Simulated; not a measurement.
# Cr2B3: one candidate structure

Where does Cr2B3 go from the start given, Mg3P2 type (Pn-3m, No. 224)?

Program: an electronic-structure code. Level of theory: DFT PBE, scalar-relativistic, plane waves, PAW. These are calculated values, not measurements.

**1. Starting point**

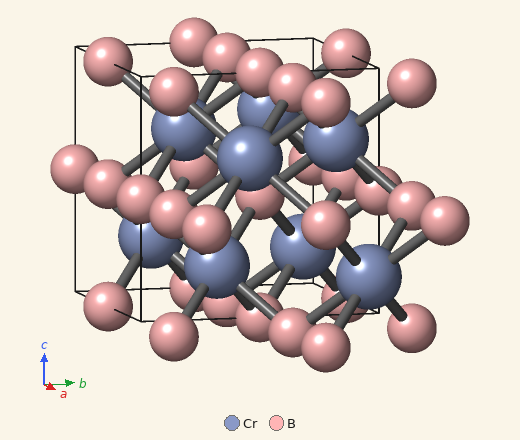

The starting structure, seen slightly off an axis (chromium light blue, boron pink). 2×1×1 cells are drawn. Atoms on the faces are drawn again on the opposite ones.

Structure file:

```
Cr B
1.0
     4.35868    0.00000    0.00000
     0.00000    4.35868    0.00000
     0.00000    0.00000    4.35868
Cr B
4 6
Direct
  0.25000 0.25000 0.25000
  0.25000 0.75000 0.75000
  0.75000 0.75000 0.25000
  0.75000 0.25000 0.75000
  0.00000 0.50000 0.50000
  0.00000 0.50000 0.00000
  0.50000 0.00000 0.50000
  0.00000 0.00000 0.50000
  0.50000 0.00000 0.00000
  0.50000 0.50000 0.00000
```

**2. Quick check of gap, pressure and forces**

Input file input.yaml:

```yaml
crystal:
  lattice:
    - [4.3586797973, 0.0, 0.0]
    - [0.0, 4.3586797973, 0.0]
    - [0.0, 0.0, 4.3586797973]
  atoms:
    - { symbol: Cr, position: [0.25, 0.25, 0.25], spin: 3.0 }
    - { symbol: Cr, position: [0.25, 0.75, 0.75], spin: 3.0 }
    - { symbol: Cr, position: [0.75, 0.75, 0.25], spin: 3.0 }
    - { symbol: Cr, position: [0.75, 0.25, 0.75], spin: 3.0 }
    - { symbol: B, position: [0.0, 0.5, 0.5] }
    - { symbol: B, position: [0.0, 0.5, 0.0] }
    - { symbol: B, position: [0.5, 0.0, 0.5] }
    - { symbol: B, position: [0.0, 0.0, 0.5] }
    - { symbol: B, position: [0.5, 0.0, 0.0] }
    - { symbol: B, position: [0.5, 0.5, 0.0] }
basis:
  ecutwfc: 420
kpoints:
  mp_grid: { grid: [4, 4, 4] }
hamiltonian:
  xc: pbe
scf:
  occupations: { method: gaussian, width: 0.1 }
  lower_state_search: "off"
output:
  forces: true
  stress: true
  eigenvalues: true
  populations: true
magnetization:
  spin_polarized: true
```

The run is started by

```
$ dft run input.yaml --threads 1 --pin off --max-ram 2560MiB --backend cpu --events-out ev --progress --plain --runs-dir out
```

What it wrote, shortened:

```text
Warning: RAYON_NUM_THREADS=1 ignored (pool sized by the plan → 1); use --threads N
[...]
Pseudopotentials: kind: paw
Pseudopotential: Cr, paw, valence charge 14, recommended cutoff 420 eV (normal), Cr.paw
Pseudopotential: B, paw, valence charge 3, recommended cutoff 420 eV (normal), B.paw
Functional definition: PBE
[...]
Crystal: 10 atoms, lattice volume = 82.807 Å³
Basis set: ecut = 420 eV, 1647 PW (Γ), exchange–correlation on 60×60×60 points (8 copies of the dense FFT grid, shifted against one another)
Bands: 53, of which v1, the nominal top of the filled ones, is band 37 counted from 1 (36 counted from 0)
Symmetry: 48 space group operations
Space group: Pn-3m (ITA 224), of the structure as read, at distance tolerance 4.4e-5 Å
[...]
  atom   7  B      0.00000000    -0.00000000     0.00000000
  atom   8  B     -0.00000000    -0.00000000    -0.00000000
[...]
--- Stress (GPa, compression-positive) ---
       62.233476      -0.000000       0.000000
        0.000000      62.233476       0.000000
        0.000000      -0.000000      62.233476
  P = ⅓ Tr σ = 62.2335 GPa (622.335 kbar)
--- Band table (eV; the first three rows and the last of 20) ---
[...]
--- Löwdin populations: 10 sites ---
  site symbol       q [e]    m [muB]
     0     Cr     13.5835     0.6233
     1     Cr     13.5835     0.6233
     2     Cr     13.5835     0.6233
     3     Cr     13.5835     0.6233
     4      B      3.2452    -0.0578
     5      B      3.2452    -0.0578
     6      B      3.2452    -0.0578
     7      B      3.2452    -0.0578
     8      B      3.2452    -0.0578
     9      B      3.2452    -0.0578
  spilling = 0.002626 (of n_electrons = 74.000000)
```

Run time: 18 s. Hardware: 1 thread of Arm Neoverse N1, shared host; peak memory 0.38 GiB.

Per atom:

```csv
atom,moment in the atom's sphere (μB),Löwdin electrons
Cr1,0.48,13.58
Cr2,0.48,13.58
Cr3,0.48,13.58
Cr4,0.48,13.58
B5,-0.02,3.25
B6,-0.02,3.25
B7,-0.02,3.25
B8,-0.02,3.25
B9,-0.02,3.25
B10,-0.02,3.25
```

The Löwdin counts miss 0.19 of the 74 electrons, which the atomic orbitals do not span, so they are no charges.

The probe gives pressure 62.2 GPa, largest force 0.00 eV/Å, gap on this mesh none (metal). With stress or forces this large, a rough relaxation on a coarse mesh goes ahead of the careful one.

**3. Rough relaxation on the coarse mesh**

Edit input.yaml of step 2 so:

```diff
@@ -6,6 +6,6 @@
   atoms:
-    - { symbol: Cr, position: [0.25, 0.25, 0.25], spin: 3.0 }
-    - { symbol: Cr, position: [0.25, 0.75, 0.75], spin: 3.0 }
-    - { symbol: Cr, position: [0.75, 0.75, 0.25], spin: 3.0 }
-    - { symbol: Cr, position: [0.75, 0.25, 0.75], spin: 3.0 }
+    - { symbol: Cr, position: [0.25, 0.25, 0.25], spin: 0.53 }
+    - { symbol: Cr, position: [0.25, 0.75, 0.75], spin: 0.53 }
+    - { symbol: Cr, position: [0.75, 0.75, 0.25], spin: 0.53 }
+    - { symbol: Cr, position: [0.75, 0.25, 0.75], spin: 0.53 }
     - { symbol: B, position: [0.0, 0.5, 0.5] }
@@ -32 +32,6 @@
   spin_polarized: true
+relax:
+  adjacent_minimum: "off"
+  f_tol: 0.04
+  max_steps: 70
+  cell: { stress_tol: 0.4 }
```

The run is started by

```
$ dft run input.yaml --threads 1 --pin off --max-ram 2560MiB --backend cpu --events-out ev --progress --plain --runs-dir out
```

What it wrote:

```text
Warning: RAYON_NUM_THREADS=1 ignored (pool sized by the plan → 1); use --threads N
Engine: dft, aarch64-unknown-linux-gnu
[... 4 set-up lines as earlier in the session ...]
  parameter kappa = 0.804
  parameter beta = 0.06672455060314922
  exchange = pbe_x(kappa = kappa, mu = beta*pi^2/3)
  correlation = pbe_c(beta = beta)
Crystal: 10 atoms, lattice volume = 82.807 Å³
Basis set: ecut = 420 eV, 1647 PW (Γ), exchange–correlation on 60×60×60 points (8 copies of the dense FFT grid, shifted against one another)
Bands: 49, of which v1, the nominal top of the filled ones, is band 37 counted from 1 (36 counted from 0)
[... 2 set-up lines as earlier in the session ...]
Magnetic group: BNS 224.110 (UNI 1612), of the structure as read, at distance tolerance 4.4e-5 Å
k-points: 10 of 64
Non-local potential: Cr, projectors of the file, l = 0: 3, l = 1: 2, l = 2: 3, l = 3: 1
Non-local potential: B, projectors of the file, l = 0: 2, l = 1: 2, l = 2: 1
PAW form: soft (Blöchl's): semilocal exchange-correlation on the pseudo side does not see the compensation charge
PAW one-centre angular grid: Cr, 590 points (default); XC on 64 Gauss nodes
PAW one-centre angular grid: B, 110 points (default); XC on 64 Gauss nodes
Initial density: superposition of atomic densities (chi_scale 0.1, normalization cell)
Starting moments: Σ|m| = 2.12 μB on 4 of 10 sites
Initial wavefunctions: pseudopotential atomic-orbital guess
Functional: x = pbe(κ = 0.804, μ = 0.2195149727645171), c = pbe(β = 0.06672455060314922)
SCF iter   1: F=—  HF=-14452.550249 eV  |F-HF|=—  |Δ(HF+E_count)|=         —  Δρ=2.01e-1 (↑2.01e-1 ↓1.48e-1)  dr2=1.05e2  dr2_m=7.65e-1  M=0.378 μB ∫|m|=0.535 μB  β_m=0.30  ethr=3.10e-3  ⟨swp⟩=5.2  Hψ=3532  notcnv=0
preconditioner: auto → Kerker (q_TF=auto, 2.678 Å⁻¹)  [metal: Δε(μ)=0.060 eV  Ē_g=7.951 eV  σ=0.100 eV  W_gap=0.31  n_scr=26 (ndim 8)  ℏωp=26.4 eV  f_vac=0.000  D(μ)=4.40/eV (n_scr^D=32)]
spin=Collinear: Kerker preconditioning applied to the charge; magnetization (m = ρ↑ − ρ↓) channel mixes plain (no charge-response kernel on spin).
SCF iter   2: F=—  HF=-14434.927684 eV  |F-HF|=—  |Δ(HF+E_count)|=    1.76e1  Δρ=3.72e-2 (↑3.62e-2 ↓3.72e-2)  dr2=4.71e0  dr2_m=2.82e-2  M=1.392 μB ∫|m|=1.530 μB  β_m=0.30  ethr=3.10e-3  ⟨swp⟩=3.8  Hψ=2486  notcnv=0  defer=89
SCF iter   3: F=—  HF=-14434.045741 eV  |F-HF|=—  |Δ(HF+E_count)|=   8.82e-1  Δρ=2.34e-2 (↑2.18e-2 ↓2.34e-2)  dr2=1.19e0  dr2_m=1.79e-2  M=1.652 μB ∫|m|=1.795 μB  β_m=1.00  ethr=3.10e-3  ⟨swp⟩=2.6  Hψ=1478  notcnv=0  defer=78
SCF iter   4: F=—  HF=-14433.854126 eV  |F-HF|=—  |Δ(HF+E_count)|=   1.92e-1  Δρ=6.72e-3 (↑5.06e-3 ↓6.72e-3)  dr2=5.84e-2  dr2_m=6.34e-3  M=1.791 μB ∫|m|=1.994 μB  β_m=1.00  ethr=1.61e-3  ⟨swp⟩=3.0  Hψ=1891  notcnv=0  defer=65
SCF iter   5: F=—  HF=-14433.806647 eV  |F-HF|=—  |Δ(HF+E_count)|=   4.75e-2  Δρ=7.72e-3 (↑7.72e-3 ↓3.33e-3)  dr2=9.53e-2  dr2_m=7.37e-3  M=1.923 μB ∫|m|=2.170 μB  β_m=1.00  ethr=7.89e-5  ⟨swp⟩=2.1  Hψ=1895  notcnv=0  defer=69
SCF iter   6: F=—  HF=-14433.752007 eV  |F-HF|=—  |Δ(HF+E_count)|=   5.46e-2  Δρ=3.70e-3 (↑1.79e-3 ↓3.70e-3)  dr2=1.01e-2  dr2_m=1.95e-3  M=1.991 μB ∫|m|=2.265 μB  β_m=1.00  ethr=7.89e-5  ⟨swp⟩=2.1  Hψ=1483  notcnv=0  defer=69
SCF iter   7: F=—  HF=-14433.769442 eV  |F-HF|=—  |Δ(HF+E_count)|=   1.74e-2  Δρ=2.59e-3 (↑1.04e-3 ↓2.59e-3)  dr2=4.85e-3  dr2_m=1.37e-3  M=2.046 μB ∫|m|=2.343 μB  β_m=0.30  ethr=1.37e-5  ⟨swp⟩=2.8  Hψ=1715  notcnv=0  defer=69
Mixer restart at iter 7: flushing history
spin-set hold released at iteration 7 (site moments contracting): the magnetisation degrees of freedom join the quasi-Newton model from the next iteration; the mixer history was flushed
SCF iter   8: F=—  HF=-14433.777507 eV  |F-HF|=—  |Δ(HF+E_count)|=   8.06e-3  Δρ=2.77e-3 (↑9.65e-4 ↓2.77e-3)  dr2=4.23e-3  dr2_m=2.00e-3  M=2.072 μB ∫|m|=2.381 μB  β_m=0.60  ethr=6.55e-6  ⟨swp⟩=1.6  Hψ=1056  notcnv=0  defer=69
SCF iter   9: F=—  HF=-14433.788751 eV  |F-HF|=—  |Δ(HF+E_count)|=   1.12e-2  Δρ=2.65e-3 (↑2.65e-3 ↓4.32e-4)  dr2=6.27e-3  dr2_m=1.12e-3  M=2.141 μB ∫|m|=2.515 μB  β_m=0.63  ethr=5.71e-6  ⟨swp⟩=2.8  Hψ=1729  notcnv=0  defer=69
SCF iter  10: F=—  HF=-14433.788107 eV  |F-HF|=—  |Δ(HF+E_count)|=   6.44e-4  Δρ=9.49e-4 (↑5.91e-4 ↓9.49e-4)  dr2=1.23e-4  dr2_m=4.38e-4  M=2.143 μB ∫|m|=2.526 μB  β_m=0.75  ethr=5.71e-6  ⟨swp⟩=2.6  Hψ=1604  notcnv=0  defer=68
SCF iter  11: F=—  HF=-14433.788294 eV  |F-HF|=—  |Δ(HF+E_count)|=   1.87e-4  Δρ=3.40e-4 (↑3.40e-4 ↓2.91e-4)  dr2=3.20e-6  dr2_m=7.51e-5  M=2.147 μB ∫|m|=2.546 μB  β_m=0.87  ethr=1.66e-7  ⟨swp⟩=2.0  Hψ=1648  notcnv=0  defer=68
SCF iter  12: F=—  HF=-14433.788352 eV  |F-HF|=—  |Δ(HF+E_count)|=   5.82e-5  Δρ=5.99e-5 (↑2.66e-5 ↓5.99e-5)  dr2=5.36e-6  dr2_m=3.38e-7  M=2.149 μB ∫|m|=2.560 μB  β_m=0.94  ethr=4.32e-9  ⟨swp⟩=3.0  Hψ=1917  notcnv=0  defer=68
SCF iter  13: F=—  HF=-14433.788352 eV  |F-HF|=—  |Δ(HF+E_count)|=   2.50e-8  Δρ=1.21e-5 (↑1.21e-5 ↓1.12e-5)  dr2=3.00e-7  dr2_m=2.61e-8  M=2.149 μB ∫|m|=2.561 μB  β_m=0.97  ethr=4.32e-9  ⟨swp⟩=1.6  Hψ=1120  notcnv=0  defer=68
iter 14 did not close the SCF: its close was put off for a magnetic moment that had not settled (scf_convergence_deferred on its scf_iter line)
SCF iter  14: F=-14433.788352 eV  HF=-14433.788352 eV  |F-HF|=8.17e-9  |Δ(HF+E_count)|=   6.18e-9  Δρ=5.14e-6 (↑5.14e-6 ↓1.42e-6)  dr2=1.50e-8  dr2_m=6.94e-9  M=2.149 μB ∫|m|=2.561 μB  β_m=0.98  ethr=1.35e-10  ⟨swp⟩=10.6  Hψ=3977  notcnv=0
SCF iter  15: F=-14433.788352 eV  HF=-14433.788352 eV  |F-HF|=5.80e-10  |Δ(HF+E_count)|=   1.73e-9  Δρ=7.40e-7 (↑7.40e-7 ↓3.96e-7)  dr2=7.40e-10  dr2_m=6.49e-11  M=2.149 μB ∫|m|=2.561 μB  ethr=2.03e-11  ⟨swp⟩=1.4  Hψ=2294  notcnv=0
SCF 1 converged in 15 iterations: F = -14433.788352 eV  dr2 = 7.40e-10
relax step   1: F+E_penalty+E_count = -14433.78835245 eV  Δ(F+E_penalty+E_count) = +0.000e0 eV  max|allowed force component| = 2.220e-17 eV/Å  Δτ_max = 0.0000 Å  P = +62.233 GPa  Ω = 82.807 Å³  (15 SCF iters, dr2 threshold 1.00e-7 eV, accepted)
[... from here on, the SCF cycles and remarks between the steps are left out ...]
relax step   2: F+E_penalty+E_count = -14436.08306281 eV  Δ(F+E_penalty+E_count) = -2.295e0 eV  max|allowed force component| = 2.923e-17 eV/Å  Δτ_max = 0.0000 Å  P = +30.446 GPa  Ω = 90.972 Å³  energy of the carried Pulay correction = -1.280e-2 eV  (10 SCF iters, dr2 threshold 1.00e-6 eV, accepted)
relax step   3: F+E_penalty+E_count = -14437.13611191 eV  Δ(F+E_penalty+E_count) = -1.053e0 eV  max|allowed force component| = 1.616e-17 eV/Å  Δτ_max = 0.0000 Å  P = +7.000 GPa  Ω = 100.441 Å³  energy of the carried Pulay correction = -2.622e-2 eV  (11 SCF iters, dr2 threshold 1.00e-6 eV, accepted)
relax step   4: F+E_penalty+E_count = -14437.20716121 eV  Δ(F+E_penalty+E_count) = -7.105e-2 eV  max|allowed force component| = 2.799e-17 eV/Å  Δτ_max = 0.0000 Å  P = -0.862 GPa  Ω = 104.599 Å³  energy of the carried Pulay correction = -3.169e-2 eV  (8 SCF iters, dr2 threshold 1.00e-6 eV, accepted)
relax step   5: F+E_penalty+E_count = -14437.20912602 eV  Δ(F+E_penalty+E_count) = -1.965e-3 eV  max|allowed force component| = 2.190e-17 eV/Å  Δτ_max = 0.0000 Å  P = -0.016 GPa  Ω = 104.113 Å³  energy of the carried Pulay correction = -3.106e-2 eV  (7 SCF iters, dr2 threshold 1.00e-6 eV, accepted)
relax step   6: F+E_penalty+E_count = -14437.30533855 eV  Δ(F+E_penalty+E_count) = -9.621e-2 eV  max|allowed force component| = 2.225e-17 eV/Å  Δτ_max = 0.0000 Å  P = +1.418 GPa  Ω = 104.113 Å³  stress off target by 1.42e0 GPa  SCF on the basis re-selected at this cell (its energy is not comparable with the rows above)  (7 SCF iters)
relax step   7: F+E_penalty+E_count = -14437.30829610 eV  Δ(F+E_penalty+E_count) = -2.958e-3 eV  max|allowed force component| = 2.643e-17 eV/Å  Δτ_max = 0.0000 Å  P = +0.138 GPa  Ω = 104.926 Å³  energy of the carried Pulay correction = -9.669e-4 eV  (7 SCF iters, dr2 threshold 1.00e-6 eV, accepted)
relax step   8: F+E_penalty+E_count = -14437.30939096 eV  Δ(F+E_penalty+E_count) = -1.095e-3 eV  max|allowed force component| = 2.544e-17 eV/Å  Δτ_max = 0.0000 Å  P = +0.134 GPa  Ω = 104.926 Å³  stress off target by 1.34e-1 GPa  SCF on the basis re-selected at this cell (its energy is not comparable with the rows above)  (5 SCF iters)
basis re-selected at this cell: Δ(F+E_penalty+E_count) = -1.095e-3 eV, ΔP = -0.003 GPa vs the last step (what re-selecting the basis moved, of the pressure what is left beyond the Pulay correction that the steps carried, after the strain that the cell walked since its last selection, with what the two solves' SCF thresholds leave and, on support functions, any second-order correction that the steps lacked; it is no measure of the basis error at this ecutwfc). This SCF's stress stands 1.34e-1 GPa from its target on what of the cell is left free (relax.cell.stress_tol is 4.00e-1 GPa) and its largest allowed force component is 2.54e-17 eV/Å (relax.f_tol is 4.00e-2 eV/Å): within both
SCF converged after 5 iterations
Magnetization: 3.6967 μB (38.8484 up, 35.1516 down)
Absolute magnetization: 4.7747 μB (∫|ρ↑−ρ↓|, with the PAW one-centre terms)
Spin contamination: 0.1455 ħ² per cell (⟨S²⟩ above its minimum at these occupations)
Per-site moments (μB) at R_I (Å): [(0.9019477410826364, 0.8424650807391819), (0.9019477410826369, 0.842465080739182), (0.9019477410826372, 0.842465080739182), (0.9019477410826373, 0.842465080739182), (-0.06571067654504402, 0.842465080739182), (-0.06571067654504391, 0.8424650807391819), (-0.06571067654504405, 0.8424650807391819), (-0.06571067654504388, 0.8424650807391819), (-0.0657106765450439, 0.842465080739182), (-0.065710676545044, 0.842465080739182)]
Free energy (F): -14437.309391 eV
Harris-Foulkes:  -14437.309391 eV  (|F-HF|=8.17e-9)
Internal energy: -14437.276737 eV  (E = F + TS)
E sigma→0 (E₀):  -14437.293064 eV
Entropy (-TS):   -0.032654 eV (-3.265 meV/atom)
Fermi energy:    11.646986 eV
--- Per-component energies (eV) ---
  E_band       = -885.736082
  E_kinetic    = 1650.188893
  E_local      = -6918.525653  (includes V_loc(G=0)·N_el)
  E_nonlocal   = 399.576732
  E_hartree    = 2950.584388
  E_xc         = -744.977384
  E_vxc        = -932.978391  (∫ρ·V_xc dr)
  E_paw        = -5258.296091  (= ΣΔE_a)
  E_vpaw       = -985.164549  (= ΣTr[D̂ρ^β])
  E_aug_tail   = 0.001557  (compensation charges beyond the density's cutoff)
  E_ewald      = -6515.829178
  E_smearing   = -0.032654  (= −TS)
  E_closure    = -0.000000  (closes the sum)
  Σ components = -14437.309391   (vs F -14437.309391, Δ=0.00e0)
--- Forces (eV/Å), atoms counted from 1 ---
  atom   1  Cr    -0.00000000     0.00000000    -0.00000000
  atom   2  Cr    -0.00000000     0.00000000    -0.00000000
  atom   3  Cr     0.00000000     0.00000000     0.00000000
  atom   4  Cr     0.00000000    -0.00000000     0.00000000
  atom   5  B     -0.00000000    -0.00000000     0.00000000
  atom   6  B      0.00000000    -0.00000000    -0.00000000
  atom   7  B     -0.00000000     0.00000000     0.00000000
  atom   8  B     -0.00000000     0.00000000    -0.00000000
  atom   9  B      0.00000000     0.00000000    -0.00000000
  atom  10  B      0.00000000    -0.00000000     0.00000000
  max |Σ_I F_I| component: 5.78e-19 eV/Å
--- Stress (GPa, compression-positive) ---
        0.134398      -0.000000      -0.000000
       -0.000000       0.134398      -0.000000
       -0.000000      -0.000000       0.134398
  P = ⅓ Tr σ = 0.1344 GPa (1.344 kbar)
--- Band table (eV; the first three rows and the last of 20) ---
  k-point 0 ↑: bands = ["-60.1970", "-60.1887", "-60.1887", "-60.1887", "-31.6509", "-31.6509", "-31.6110", "-31.6110", "-31.6110", "-31.5909", "-31.5909", "-31.5909", "-31.5893", "-31.5468", "-31.5468", "-31.5468", "0.5576", "5.0925", "5.0925", "5.6806", "5.6806", "5.6806", "6.0383", "6.0383", "8.4781", "8.4781", "8.4781", "9.2567", "9.6012", "9.6012", "9.6012", "9.7042", "10.9258", "10.9258", "10.9258", "11.1286", "11.1286", "11.5657", "11.5657", "11.5657", "11.7387", "11.7387", "11.7387", "12.5581", "12.5581", "12.5581", "13.3177", "13.3177", "13.3177"]
[... 3 lines left out ...]
--- Relaxed structure (6 steps of the walk, 6 accepted, 2 SCFs on fresh bases) ---
  F+E_penalty+E_count = -14437.30939096 eV   max|allowed force component| = 2.544e-17 eV/Å   (the final SCF, on the basis selected at the relaxed cell)
  cell:  # Å, volume = 104.9257 Å³
    - [4.716581247492137, 8.345696425678023e-34, -2.4234618466872716e-33]
    - [8.345696425678023e-34, 4.716581247492137, -3.209883240645393e-35]
    - [-2.551857176313087e-33, 0.0, 4.716581247492137]
  atoms:
    - { symbol: Cr, position: [0.24999999999999997, 0.24999999999999997, 0.24999999999999997] }
    - { symbol: Cr, position: [0.24999999999999997, 0.75, 0.75] }
    - { symbol: Cr, position: [0.75, 0.75, 0.24999999999999997] }
    - { symbol: Cr, position: [0.75, 0.24999999999999997, 0.75] }
    - { symbol: B, position: [-6.136184285868614e-34, 0.49999999999999994, 0.49999999999999994] }
    - { symbol: B, position: [2.3397624961786126e-35, 0.49999999999999994, 2.7157469533625393e-35] }
    - { symbol: B, position: [0.49999999999999994, 3.0427412398820246e-34, 0.49999999999999994] }
    - { symbol: B, position: [1.6033277521917414e-35, 1.4640092574601597e-34, 0.49999999999999994] }
    - { symbol: B, position: [0.49999999999999994, -3.187381626318178e-36, 3.0839643253559787e-35] }
    - { symbol: B, position: [0.49999999999999994, 0.49999999999999994, -7.70940739120167e-35] }
--- Löwdin populations: 10 sites ---
  site symbol       q [e]    m [muB]
     0     Cr     13.4705     1.1328
     1     Cr     13.4705     1.1328
     2     Cr     13.4705     1.1328
     3     Cr     13.4705     1.1328
     4      B      3.3216    -0.1397
     5      B      3.3216    -0.1397
     6      B      3.3216    -0.1397
     7      B      3.3216    -0.1397
     8      B      3.3216    -0.1397
     9      B      3.3216    -0.1397
  spilling = 0.002546 (of n_electrons = 74.000000)
```

Wall time 1.8 min (1 thread of Arm Neoverse N1, shared host); peak memory 0.42 GiB.

Relaxation path:

```csv
step,energy from step 1 (eV/cell),largest force component (eV/Å),pressure (GPa),volume (Å³)
1,0.0000,0.0000,62.23,82.81
2,-2.2947,0.0000,30.45,90.97
3,-3.3478,0.0000,7.00,100.44
4,-3.4188,0.0000,-0.86,104.60
5,-3.4208,0.0000,-0.02,104.11
6,-3.5170,0.0000,1.42,104.11
7,-3.5199,0.0000,0.14,104.93
8,-3.5210,0.0000,0.13,104.93
```

Step 1 is the start. Steps 6, 8 each repeat the geometry before them on a plane-wave basis chosen anew, so the energy can jump there without any move.

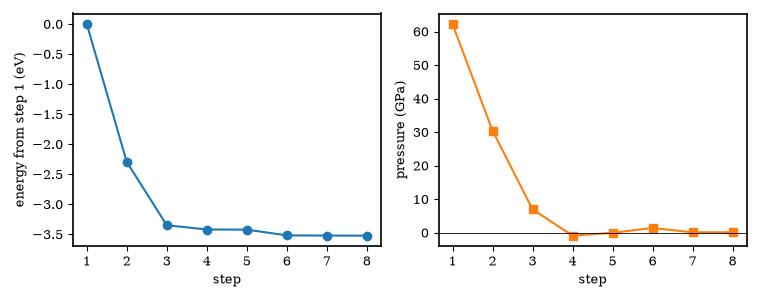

Energy and pressure along the relaxation.

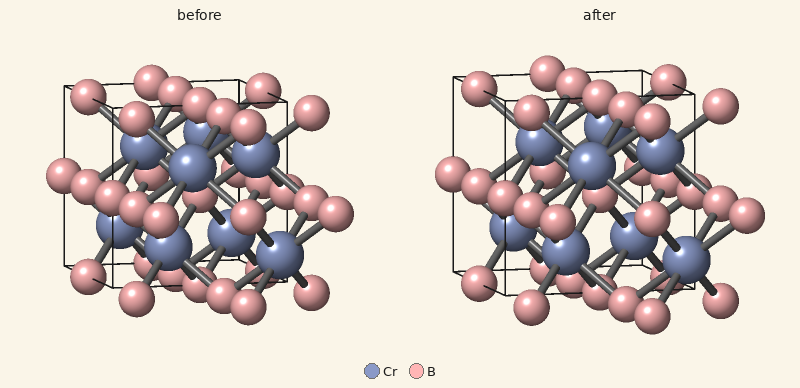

Before and after, at one scale.

|  | before | after | change |
| --- | --- | --- | --- |
| a (Å) | 4.359 | 4.717 | +8.2 % |
| b (Å) | 4.359 | 4.717 | +8.2 % |
| c (Å) | 4.359 | 4.717 | +8.2 % |
| volume (Å³/atom) | 8.28 | 10.49 | +26.7 % |
| shortest distance (Å) | 1.887 | 2.042 | +8.2 % |
| space group (0.01 Å) | Pn-3m | Pn-3m | same |

Forces and stress were held to the start's 48 operations: a distortion of lower symmetry was not tested.

Per atom:

```csv
atom,moment in the atom's sphere (μB),Löwdin electrons
Cr1,0.90,13.47
Cr2,0.90,13.47
Cr3,0.90,13.47
Cr4,0.90,13.47
B5,-0.07,3.32
B6,-0.07,3.32
B7,-0.07,3.32
B8,-0.07,3.32
B9,-0.07,3.32
B10,-0.07,3.32
```

The Löwdin counts miss 0.19 of the 74 electrons, which the atomic orbitals do not span, so they are no charges.

[end of part 1 of 2]
